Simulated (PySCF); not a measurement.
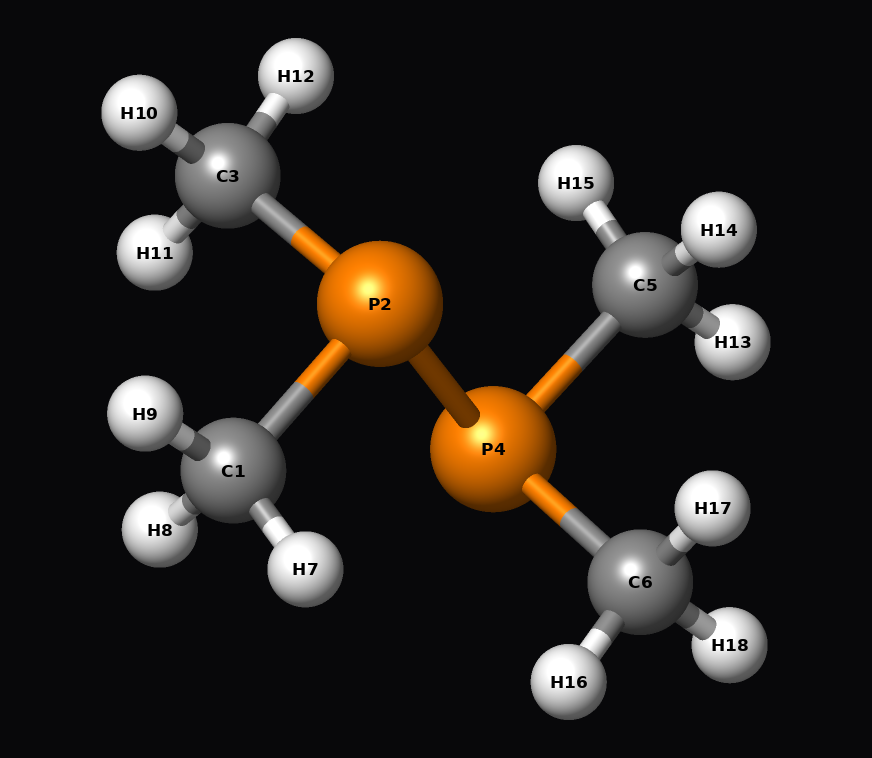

Every bond is drawn as one stick. The computed structure is the end point of a PBE0-D3(BJ)/def2-SVP optimisation. No frequency run is at hand to confirm it as a minimum. Method: PBE0/pcSseg-1 in dichloromethane (IEF-PCM) (PySCF 2.14.0).

List the Mayer bond orders of P2–P4, P2–C3, C1–P2, C3–H10, C3–H11, C3–H12, C1–H7, C1–H8, C1–H9 (one bond of each equivalent set). Atoms whose distances differ by more than 0.02 Å in this geometry are listed apart.

| bond | Mayer order | length (Å) |
| --- | --- | --- |
| P2–P4 | 0.97 | 2.229 |
| P2–C3 | 0.97 | 1.856 |
| C1–P2 | 0.97 | 1.855 |
| C3–H10 | 0.95 | 1.101 |
| C3–H11 | 0.94 | 1.102 |
| C3–H12 | 0.95 | 1.101 |
| C1–H7 | 0.95 | 1.100 |
| C1–H8 | 0.94 | 1.102 |
| C1–H9 | 0.95 | 1.101 |

Time and hardware: the PBE0/pcSseg-1 NMR shielding run behind this (18 atoms in its input) took 21 s of wall time on one thread of Intel Xeon Platinum 8375C, with a peak memory of 1.2 GiB. The host was shared with other jobs.
